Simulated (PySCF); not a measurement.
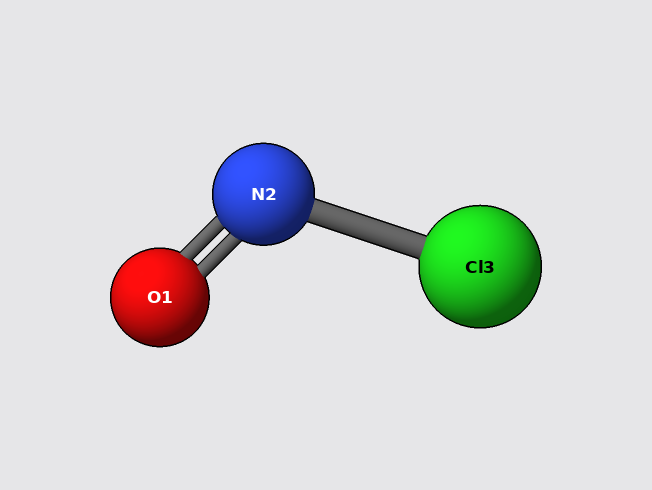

The questions are on Mulliken charges. The geometry was computed by an optimisation with GFN2-xTB. No frequency run is at hand to confirm it as a minimum. Method: PBE0/pcSseg-1, gas phase (PySCF 2.14.0).

Give the Mulliken charges atom by atom.

```
atom  value (e)
  O1      −0.10
  N2       0.11
 Cl3      −0.02
```

Mulliken values depend strongly on the basis set and can even reverse the polarity of a bond.

The PBE0/pcSseg-1 NMR shielding run behind this (3 atoms in its input) needed 2.4 s of wall time on one thread (processor not recorded).
